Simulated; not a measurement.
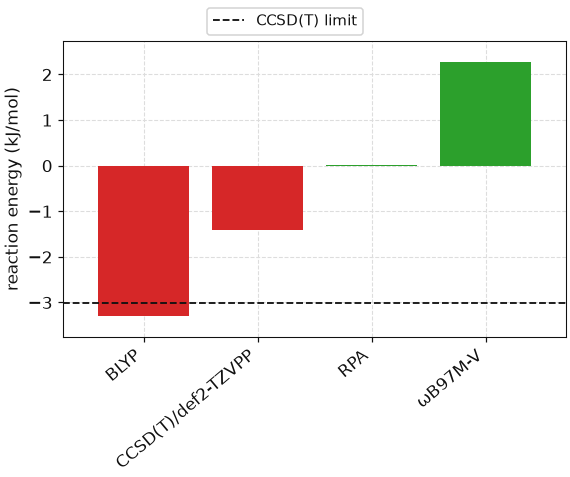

Electronic reaction energy of CH₅AlOS ([AlH2][O]CS) + BNH₄ (BN) → CH₆BNS (BNCS) + AlH₃O ([OH][AlH2]) (SMILES in brackets) at several levels (functionals in def2-TZVPP unless a basis is named), isolated molecules at PBE0-D4 triple-zeta geometries, minima by their frequencies, no zero-point or thermal terms. The line is frozen-core CCSD(T) at the basis limit (MP2 extrapolated from triple and quadruple zeta, plus CCSD(T) less MP2 in a smaller set). RPA holds a correlation term that converges slowly with the basis, so part of the distance to the limit is basis error. No dispersion term is added to BLYP. The distance of CCSD(T)/def2-TZVPP to the limit includes basis error.

### Which level comes closest to the line (CCSD(T) limit), and which misses most?

Closest BLYP (−3.3 kJ/mol), against −3.0 kJ/mol; farthest ωB97M-V (2.3 kJ/mol).

### What range do the values span, the line included?

From −3.3 kJ/mol (BLYP) to 2.3 kJ/mol (ωB97M-V).

Caveats: one conformer of each flexible molecule.
